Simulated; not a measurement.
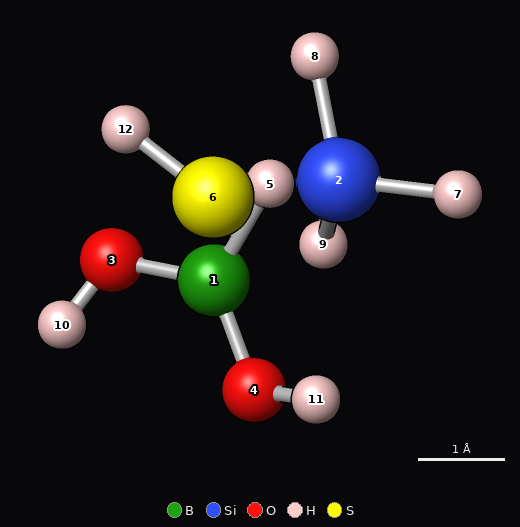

Figure 1. The starting structure (ball-and-stick view, seen at a tilt; atoms are numbered from 1 in the order of the input).

**Molecular dynamics, with input and output: BSiH₇SO₂ (part 1 of 3)**

System: BSiH₇SO₂.
Method: RKS PBE0-D4/def2-SVP.

It belongs to a series of runs on one base structure; here: dynamics from the highest image of the converged band. Figures and captions count atoms from 1; the log counts them from 0 in places.

Input:
```yaml
crystal:
  periodic: [false, false, false]
  atoms:
    - { symbol: B, position_ang: [-0.663065, -0.146436, -0.04634] }
    - { symbol: Si, position_ang: [1.51293, -0.528028, 0.164956] }
    - { symbol: O, position_ang: [-0.94091, -0.50537, -1.342584] }
    - { symbol: O, position_ang: [-1.323836, -0.752581, 1.003604] }
    - { symbol: H, position_ang: [0.282191, 0.882337, 0.112989] }
    - { symbol: S, position_ang: [-0.878448, 2.096269, 0.172829] }
    - { symbol: H, position_ang: [2.009684, -0.243309, 1.546178] }
    - { symbol: H, position_ang: [2.431098, 0.091509, -0.836425] }
    - { symbol: H, position_ang: [1.432794, -2.002326, -0.052518] }
    - { symbol: H, position_ang: [-1.850344, -0.819833, -1.413497] }
    - { symbol: H, position_ang: [-1.23585, -0.316863, 1.855068] }
    - { symbol: H, position_ang: [-0.776343, 2.244732, -1.164261] }
basis:
  gaussian: { orbitals: def2-SVP }
hamiltonian:
  xc: pbe0
  dispersion: d4
md:
  timestep: 0.5
  n_steps: 200
  ensemble: nve
  temperature: 100.0
  initial_velocities: maxwell_boltzmann
  seed: 12203
```

Machine: 2 threads of Arm Neoverse V2, 24 GiB of memory available, shared host.

Command:
```bash
dft run input.yaml --threads 2 --pin off --max-ram 3072MiB --backend cpu --events-out ev --progress --plain --runs-dir out
```

Output:
```
Engine: dft, aarch64-unknown-linux-gnu
Functional definition: PBE0
  parameter a = 0.25
  parameter kappa = 0.804
  parameter beta = 0.06672455060314922
  exchange = (1 - a)*pbe_x(kappa = kappa, mu = beta*pi^2/3) + a*exact_x
  correlation = pbe_c(beta = beta)
1177 factors; integrals over basis functions are off by at most 3.8e-4 eV
mean field evaluation 1: about -23570.4042 eV, gradient 5.8e1 eV
mean field evaluation 2: about -23562.2535 eV, gradient 8.8e1 eV
mean field evaluation 4: about -23576.3286 eV, gradient 2.9e0 eV
mean field evaluation 8: about -23576.3936 eV, gradient 8.2e-2 eV
mean field evaluation 16: about -23576.3936 eV, gradient 1.0e-5 eV
mean field -23576.39357500 eV, -866.4164832279 hartree, gradient 1.0e-5 eV, S^2 0.000000; 0 other end points of the search recorded, 0 dependent functions left out
the calculation of the forces begins
reference -23576.39360168 eV, -866.4164842081 hartree; 29, 29 occupied and 84, 84 virtual orbitals, 1177 factors
md step     0: t =     0.00 fs  T =   100.0 K  F+E_penalty+E_count = -23576.63282014 eV  E_kin = 0.129260 eV  conserved = -23576.50356014 eV  (27 SCF iters)
these checks for a lower state are left out or cut short: starts, cluster_reference, orbital_swaps, neighbouring_geometries, increment
1177 factors; integrals over basis functions are off by at most 3.8e-4 eV
mean field -23576.39008514 eV, -866.4163549778 hartree, gradient 2.3e-5 eV, S^2 0.000000; 0 other end points of the search recorded, 0 dependent functions left out
the calculation of the forces begins
reference -23576.39011181 eV, -866.4163559578 hartree; 29, 29 occupied and 84, 84 virtual orbitals, 1177 factors
md step     1: t =     0.50 fs  T =    97.3 K  F+E_penalty+E_count = -23576.62927075 eV  E_kin = 0.125794 eV  conserved = -23576.50347675 eV  (31 SCF iters)
[... from here on the SCF iterations and repeated set-up lines of each step are left out, up to the last step ...]
md step     2: t =     1.00 fs  T =    90.4 K  F+E_penalty+E_count = -23576.62012408 eV  E_kin = 0.116889 eV  conserved = -23576.50323515 eV  (31 SCF iters)
md step     3: t =     1.50 fs  T =    82.1 K  F+E_penalty+E_count = -23576.60912472 eV  E_kin = 0.106162 eV  conserved = -23576.50296286 eV  (31 SCF iters)
md step     4: t =     2.00 fs  T =    75.5 K  F+E_penalty+E_count = -23576.60044418 eV  E_kin = 0.097622 eV  conserved = -23576.50282264 eV  (25 SCF iters)
md step     5: t =     2.50 fs  T =    72.2 K  F+E_penalty+E_count = -23576.59623578 eV  E_kin = 0.093345 eV  conserved = -23576.50289086 eV  (25 SCF iters)
md step     6: t =     3.00 fs  T =    71.5 K  F+E_penalty+E_count = -23576.59549987 eV  E_kin = 0.092405 eV  conserved = -23576.50309534 eV  (31 SCF iters)
md step     7: t =     3.50 fs  T =    71.1 K  F+E_penalty+E_count = -23576.59513721 eV  E_kin = 0.091854 eV  conserved = -23576.50328274 eV  (31 SCF iters)
md step     8: t =     4.00 fs  T =    68.8 K  F+E_penalty+E_count = -23576.59223644 eV  E_kin = 0.088897 eV  conserved = -23576.50333896 eV  (31 SCF iters)
md step     9: t =     4.50 fs  T =    63.9 K  F+E_penalty+E_count = -23576.58584073 eV  E_kin = 0.082591 eV  conserved = -23576.50325003 eV  (31 SCF iters)
md step    10: t =     5.00 fs  T =    57.4 K  F+E_penalty+E_count = -23576.57723413 eV  E_kin = 0.074154 eV  conserved = -23576.50308004 eV  (31 SCF iters)
md step    11: t =     5.50 fs  T =    51.1 K  F+E_penalty+E_count = -23576.56900407 eV  E_kin = 0.066087 eV  conserved = -23576.50291669 eV  (24 SCF iters)
md step    12: t =     6.00 fs  T =    47.1 K  F+E_penalty+E_count = -23576.56368286 eV  E_kin = 0.060853 eV  conserved = -23576.50282979 eV  (24 SCF iters)
md step    13: t =     6.50 fs  T =    46.2 K  F+E_penalty+E_count = -23576.56263030 eV  E_kin = 0.059777 eV  conserved = -23576.50285287 eV  (24 SCF iters)
md step    14: t =     7.00 fs  T =    48.4 K  F+E_penalty+E_count = -23576.56547869 eV  E_kin = 0.062497 eV  conserved = -23576.50298119 eV  (24 SCF iters)
md step    15: t =     7.50 fs  T =    51.9 K  F+E_penalty+E_count = -23576.57022221 eV  E_kin = 0.067052 eV  conserved = -23576.50317007 eV  (25 SCF iters)
md step    16: t =     8.00 fs  T =    54.6 K  F+E_penalty+E_count = -23576.57394418 eV  E_kin = 0.070603 eV  conserved = -23576.50334158 eV  (31 SCF iters)
md step    17: t =     8.50 fs  T =    54.7 K  F+E_penalty+E_count = -23576.57405656 eV  E_kin = 0.070650 eV  conserved = -23576.50340632 eV  (31 SCF iters)
md step    18: t =     9.00 fs  T =    51.4 K  F+E_penalty+E_count = -23576.56968387 eV  E_kin = 0.066377 eV  conserved = -23576.50330639 eV  (31 SCF iters)
md step    19: t =     9.50 fs  T =    46.0 K  F+E_penalty+E_count = -23576.56249650 eV  E_kin = 0.059427 eV  conserved = -23576.50306961 eV  (28 SCF iters)
md step    20: t =    10.00 fs  T =    41.3 K  F+E_penalty+E_count = -23576.55620979 eV  E_kin = 0.053386 eV  conserved = -23576.50282361 eV  (25 SCF iters)
md step    21: t =    10.50 fs  T =    40.1 K  F+E_penalty+E_count = -23576.55460674 eV  E_kin = 0.051881 eV  conserved = -23576.50272599 eV  (25 SCF iters)
md step    22: t =    11.00 fs  T =    43.6 K  F+E_penalty+E_count = -23576.55917494 eV  E_kin = 0.056332 eV  conserved = -23576.50284343 eV  (25 SCF iters)
md step    23: t =    11.50 fs  T =    50.3 K  F+E_penalty+E_count = -23576.56812182 eV  E_kin = 0.065027 eV  conserved = -23576.50309434 eV  (25 SCF iters)
md step    24: t =    12.00 fs  T =    57.5 K  F+E_penalty+E_count = -23576.57758414 eV  E_kin = 0.074265 eV  conserved = -23576.50331876 eV  (31 SCF iters)
md step    25: t =    12.50 fs  T =    62.4 K  F+E_penalty+E_count = -23576.58403609 eV  E_kin = 0.080638 eV  conserved = -23576.50339823 eV  (31 SCF iters)
md step    26: t =    13.00 fs  T =    64.1 K  F+E_penalty+E_count = -23576.58613159 eV  E_kin = 0.082815 eV  conserved = -23576.50331667 eV  (30 SCF iters)
md step    27: t =    13.50 fs  T =    63.3 K  F+E_penalty+E_count = -23576.58502145 eV  E_kin = 0.081882 eV  conserved = -23576.50313943 eV  (31 SCF iters)
md step    28: t =    14.00 fs  T =    62.2 K  F+E_penalty+E_count = -23576.58339873 eV  E_kin = 0.080441 eV  conserved = -23576.50295768 eV  (31 SCF iters)
md step    29: t =    14.50 fs  T =    62.8 K  F+E_penalty+E_count = -23576.58408159 eV  E_kin = 0.081235 eV  conserved = -23576.50284665 eV  (24 SCF iters)
md step    30: t =    15.00 fs  T =    66.5 K  F+E_penalty+E_count = -23576.58880539 eV  E_kin = 0.085959 eV  conserved = -23576.50284658 eV  (25 SCF iters)
md step    31: t =    15.50 fs  T =    73.2 K  F+E_penalty+E_count = -23576.59756521 eV  E_kin = 0.094608 eV  conserved = -23576.50295711 eV  (31 SCF iters)
md step    32: t =    16.00 fs  T =    81.6 K  F+E_penalty+E_count = -23576.60862690 eV  E_kin = 0.105490 eV  conserved = -23576.50313646 eV  (31 SCF iters)
md step    33: t =    16.50 fs  T =    89.7 K  F+E_penalty+E_count = -23576.61922000 eV  E_kin = 0.115916 eV  conserved = -23576.50330429 eV  (31 SCF iters)
md step    34: t =    17.00 fs  T =    95.5 K  F+E_penalty+E_count = -23576.62680990 eV  E_kin = 0.123443 eV  conserved = -23576.50336698 eV  (31 SCF iters)
md step    35: t =    17.50 fs  T =    98.5 K  F+E_penalty+E_count = -23576.63054851 eV  E_kin = 0.127285 eV  conserved = -23576.50326381 eV  (31 SCF iters)
md step    36: t =    18.00 fs  T =    99.9 K  F+E_penalty+E_count = -23576.63214505 eV  E_kin = 0.129118 eV  conserved = -23576.50302688 eV  (31 SCF iters)
md step    37: t =    18.50 fs  T =   102.5 K  F+E_penalty+E_count = -23576.63530401 eV  E_kin = 0.132510 eV  conserved = -23576.50279362 eV  (31 SCF iters)
md step    38: t =    19.00 fs  T =   109.0 K  F+E_penalty+E_count = -23576.64361756 eV  E_kin = 0.140891 eV  conserved = -23576.50272636 eV  (30 SCF iters)
md step    39: t =    19.50 fs  T =   120.1 K  F+E_penalty+E_count = -23576.65815082 eV  E_kin = 0.155268 eV  conserved = -23576.50288249 eV  (28 SCF iters)
md step    40: t =    20.00 fs  T =   134.2 K  F+E_penalty+E_count = -23576.67659957 eV  E_kin = 0.173436 eV  conserved = -23576.50316369 eV  (30 SCF iters)
md step    41: t =    20.50 fs  T =   148.0 K  F+E_penalty+E_count = -23576.69474406 eV  E_kin = 0.191343 eV  conserved = -23576.50340149 eV  (30 SCF iters)
md step    42: t =    21.00 fs  T =   159.0 K  F+E_penalty+E_count = -23576.70898489 eV  E_kin = 0.205502 eV  conserved = -23576.50348294 eV  (30 SCF iters, 3 dispersion substeps)
md step    43: t =    21.50 fs  T =   166.1 K  F+E_penalty+E_count = -23576.71810737 eV  E_kin = 0.214703 eV  conserved = -23576.50340388 eV  (30 SCF iters, 3 dispersion substeps)
md step    44: t =    22.00 fs  T =   170.3 K  F+E_penalty+E_count = -23576.72342375 eV  E_kin = 0.220189 eV  conserved = -23576.50323512 eV  (30 SCF iters, 3 dispersion substeps)
md step    45: t =    22.50 fs  T =   173.8 K  F+E_penalty+E_count = -23576.72771902 eV  E_kin = 0.224655 eV  conserved = -23576.50306431 eV  (30 SCF iters, 3 dispersion substeps)
md step    46: t =    23.00 fs  T =   178.6 K  F+E_penalty+E_count = -23576.73387696 eV  E_kin = 0.230922 eV  conserved = -23576.50295508 eV  (30 SCF iters, 3 dispersion substeps)
md step    47: t =    23.50 fs  T =   186.4 K  F+E_penalty+E_count = -23576.74382969 eV  E_kin = 0.240895 eV  conserved = -23576.50293480 eV  (30 SCF iters, 3 dispersion substeps)
md step    48: t =    24.00 fs  T =   197.3 K  F+E_penalty+E_count = -23576.75807871 eV  E_kin = 0.255081 eV  conserved = -23576.50299756 eV  (29 SCF iters, 3 dispersion substeps)
md step    49: t =    24.50 fs  T =   211.0 K  F+E_penalty+E_count = -23576.77579919 eV  E_kin = 0.272698 eV  conserved = -23576.50310119 eV  (30 SCF iters, 3 dispersion substeps)
md step    50: t =    25.00 fs  T =   226.1 K  F+E_penalty+E_count = -23576.79549500 eV  E_kin = 0.292314 eV  conserved = -23576.50318147 eV  (30 SCF iters, 3 dispersion substeps)
md step    51: t =    25.50 fs  T =   242.0 K  F+E_penalty+E_count = -23576.81603174 eV  E_kin = 0.312860 eV  conserved = -23576.50317201 eV  (30 SCF iters, 3 dispersion substeps)
md step    52: t =    26.00 fs  T =   258.9 K  F+E_penalty+E_count = -23576.83765663 eV  E_kin = 0.334606 eV  conserved = -23576.50305036 eV  (30 SCF iters, 3 dispersion substeps)
md step    53: t =    26.50 fs  T =   278.0 K  F+E_penalty+E_count = -23576.86228396 eV  E_kin = 0.359400 eV  conserved = -23576.50288388 eV  (30 SCF iters, 3 dispersion substeps)
md step    54: t =    27.00 fs  T =   301.4 K  F+E_penalty+E_count = -23576.89242119 eV  E_kin = 0.389607 eV  conserved = -23576.50281388 eV  (30 SCF iters, 3 dispersion substeps)
md step    55: t =    27.50 fs  T =   329.6 K  F+E_penalty+E_count = -23576.92905016 eV  E_kin = 0.426099 eV  conserved = -23576.50295101 eV  (30 SCF iters, 3 dispersion substeps)
md step    56: t =    28.00 fs  T =   361.1 K  F+E_penalty+E_count = -23576.97001470 eV  E_kin = 0.466748 eV  conserved = -23576.50326632 eV  (30 SCF iters, 3 dispersion substeps)
md step    57: t =    28.50 fs  T =   392.1 K  F+E_penalty+E_count = -23577.01048440 eV  E_kin = 0.506887 eV  conserved = -23576.50359730 eV  (30 SCF iters, 3 dispersion substeps)
md step    58: t =    29.00 fs  T =   419.0 K  F+E_penalty+E_count = -23577.04539082 eV  E_kin = 0.541620 eV  conserved = -23576.50377082 eV  (28 SCF iters, 3 dispersion substeps)
md step    59: t =    29.50 fs  T =   439.7 K  F+E_penalty+E_count = -23577.07205658 eV  E_kin = 0.568340 eV  conserved = -23576.50371640 eV  (30 SCF iters, 3 dispersion substeps)
md step    60: t =    30.00 fs  T =   454.8 K  F+E_penalty+E_count = -23577.09132462 eV  E_kin = 0.587842 eV  conserved = -23576.50348271 eV  (31 SCF iters, 3 dispersion substeps)
md step    61: t =    30.50 fs  T =   467.0 K  F+E_penalty+E_count = -23577.10687504 eV  E_kin = 0.603694 eV  conserved = -23576.50318099 eV  (31 SCF iters, 3 dispersion substeps)
md step    62: t =    31.00 fs  T =   480.1 K  F+E_penalty+E_count = -23577.12351747 eV  E_kin = 0.620594 eV  conserved = -23576.50292385 eV  (31 SCF iters, 3 dispersion substeps)
md step    63: t =    31.50 fs  T =   497.1 K  F+E_penalty+E_count = -23577.14540215 eV  E_kin = 0.642613 eV  conserved = -23576.50278890 eV  (30 SCF iters, 3 dispersion substeps)
md step    64: t =    32.00 fs  T =   519.8 K  F+E_penalty+E_count = -23577.17473851 eV  E_kin = 0.671927 eV  conserved = -23576.50281117 eV  (31 SCF iters, 3 dispersion substeps)
md step    65: t =    32.50 fs  T =   547.9 K  F+E_penalty+E_count = -23577.21122970 eV  E_kin = 0.708254 eV  conserved = -23576.50297620 eV  (31 SCF iters, 3 dispersion substeps)
md step    66: t =    33.00 fs  T =   579.5 K  F+E_penalty+E_count = -23577.25228952 eV  E_kin = 0.749064 eV  conserved = -23576.50322503 eV  (31 SCF iters, 3 dispersion substeps)
md step    67: t =    33.50 fs  T =   611.6 K  F+E_penalty+E_count = -23577.29398966 eV  E_kin = 0.790526 eV  conserved = -23576.50346381 eV  (29 SCF iters, 3 dispersion substeps)
md step    68: t =    34.00 fs  T =   641.3 K  F+E_penalty+E_count = -23577.33253803 eV  E_kin = 0.828943 eV  conserved = -23576.50359541 eV  (30 SCF iters, 3 dispersion substeps)
md step    69: t =    34.50 fs  T =   667.0 K  F+E_penalty+E_count = -23577.36576847 eV  E_kin = 0.862197 eV  conserved = -23576.50357165 eV  (29 SCF iters, 3 dispersion substeps)
md step    70: t =    35.00 fs  T =   688.9 K  F+E_penalty+E_count = -23577.39385143 eV  E_kin = 0.890416 eV  conserved = -23576.50343581 eV  (29 SCF iters, 3 dispersion substeps)
md step    71: t =    35.50 fs  T =   708.1 K  F+E_penalty+E_count = -23577.41863686 eV  E_kin = 0.915333 eV  conserved = -23576.50330348 eV  (29 SCF iters, 3 dispersion substeps)
md step    72: t =    36.00 fs  T =   726.2 K  F+E_penalty+E_count = -23577.44195505 eV  E_kin = 0.938681 eV  conserved = -23576.50327411 eV  (30 SCF iters, 3 dispersion substeps)
md step    73: t =    36.50 fs  T =   743.3 K  F+E_penalty+E_count = -23577.46417418 eV  E_kin = 0.960827 eV  conserved = -23576.50334716 eV  (29 SCF iters, 3 dispersion substeps)
md step    74: t =    37.00 fs  T =   758.7 K  F+E_penalty+E_count = -23577.48419150 eV  E_kin = 0.980755 eV  conserved = -23576.50343636 eV  (30 SCF iters, 3 dispersion substeps)
md step    75: t =    37.50 fs  T =   771.5 K  F+E_penalty+E_count = -23577.50068161 eV  E_kin = 0.997221 eV  conserved = -23576.50346061 eV  (29 SCF iters, 3 dispersion substeps)
md step    76: t =    38.00 fs  T =   781.3 K  F+E_penalty+E_count = -23577.51333040 eV  E_kin = 1.009925 eV  conserved = -23576.50340497 eV  (30 SCF iters, 3 dispersion substeps)
md step    77: t =    38.50 fs  T =   788.9 K  F+E_penalty+E_count = -23577.52309764 eV  E_kin = 1.019783 eV  conserved = -23576.50331483 eV  (27 SCF iters, 3 dispersion substeps)
md step    78: t =    39.00 fs  T =   795.6 K  F+E_penalty+E_count = -23577.53157613 eV  E_kin = 1.028331 eV  conserved = -23576.50324538 eV  (30 SCF iters, 3 dispersion substeps)
md step    79: t =    39.50 fs  T =   802.2 K  F+E_penalty+E_count = -23577.54013413 eV  E_kin = 1.036905 eV  conserved = -23576.50322933 eV  (30 SCF iters, 3 dispersion substeps)
md step    80: t =    40.00 fs  T =   809.3 K  F+E_penalty+E_count = -23577.54934839 eV  E_kin = 1.046076 eV  conserved = -23576.50327214 eV  (30 SCF iters, 3 dispersion substeps)
md step    81: t =    40.50 fs  T =   816.5 K  F+E_penalty+E_count = -23577.55883597 eV  E_kin = 1.055471 eV  conserved = -23576.50336460 eV  (29 SCF iters, 3 dispersion substeps)
md step    82: t =    41.00 fs  T =   823.1 K  F+E_penalty+E_count = -23577.56737582 eV  E_kin = 1.063892 eV  conserved = -23576.50348370 eV  (29 SCF iters, 3 dispersion substeps)
md step    83: t =    41.50 fs  T =   827.6 K  F+E_penalty+E_count = -23577.57328521 eV  E_kin = 1.069696 eV  conserved = -23576.50358913 eV  (30 SCF iters, 3 dispersion substeps)
md step    84: t =    42.00 fs  T =   828.9 K  F+E_penalty+E_count = -23577.57509022 eV  E_kin = 1.071468 eV  conserved = -23576.50362226 eV  (30 SCF iters, 3 dispersion substeps)
md step    85: t =    42.50 fs  T =   827.0 K  F+E_penalty+E_count = -23577.57246058 eV  E_kin = 1.068935 eV  conserved = -23576.50352556 eV  (30 SCF iters, 3 dispersion substeps)
md step    86: t =    43.00 fs  T =   823.0 K  F+E_penalty+E_count = -23577.56707666 eV  E_kin = 1.063791 eV  conserved = -23576.50328598 eV  (29 SCF iters, 3 dispersion substeps)
md step    87: t =    43.50 fs  T =   819.9 K  F+E_penalty+E_count = -23577.56276348 eV  E_kin = 1.059786 eV  conserved = -23576.50297796 eV  (29 SCF iters, 3 dispersion substeps)
md step    88: t =    44.00 fs  T =   821.3 K  F+E_penalty+E_count = -23577.56430115 eV  E_kin = 1.061551 eV  conserved = -23576.50274999 eV  (29 SCF iters, 3 dispersion substeps)
```

Time and hardware: the PBE0-D4/def2-SVP dynamics run behind this (12 atoms in its input) took 8.6 min of wall time on 2 threads of Arm Neoverse V2. The machine was shared with other jobs. The program was a development build.
